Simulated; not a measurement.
```sh
dft run in.yaml --threads 2 --pin off --events-out ev --progress --plain --max-ram 4352MiB
```

```yaml
crystal:
  periodic: [false, false, false]
  atoms:
    - {symbol: Si, position_ang: [-0.702209, 0.299186, -0.243135]}
    - {symbol: C, position_ang: [0.972342, -0.412275, 0.232468]}
    - {symbol: S, position_ang: [1.453034, -0.636525, 1.753330]}
    - {symbol: H, position_ang: [-1.420847, -0.697456, -1.082787]}
    - {symbol: H, position_ang: [-0.484286, 1.522253, -1.062497]}
    - {symbol: H, position_ang: [-1.473307, 0.613221, 0.980421]}
    - {symbol: H, position_ang: [1.655283, -0.688414, -0.577809]}
basis:
  gaussian: {orbitals: def2-TZVPP}
hamiltonian: {xc: {name: B3LYP}, dispersion: d4}
```

What structure does this define?

Formula CH₄SSi. SMILES: `[SiH3]C=S`. It has no ring. Among its groups: Si–H bond. This geometry has Cs symmetry. Coordination: 1 Si tetrahedral; 1 C trigonal planar.

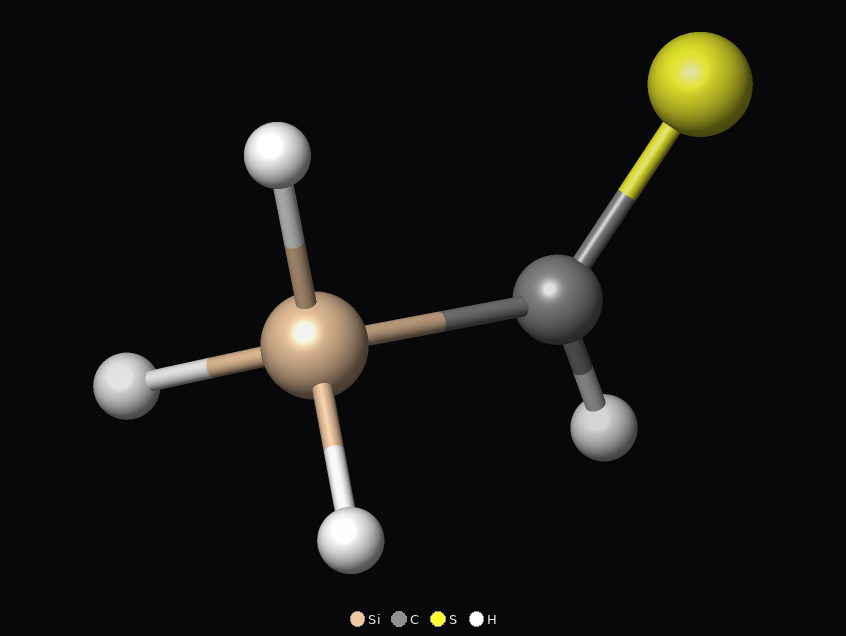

Cost: the B3LYP-D4/def2-TZVPP run behind this (7 atoms in its input) took 2.4 s (wall time) on 2 threads of Arm Neoverse V1. The host was shared, and the program was a development build.
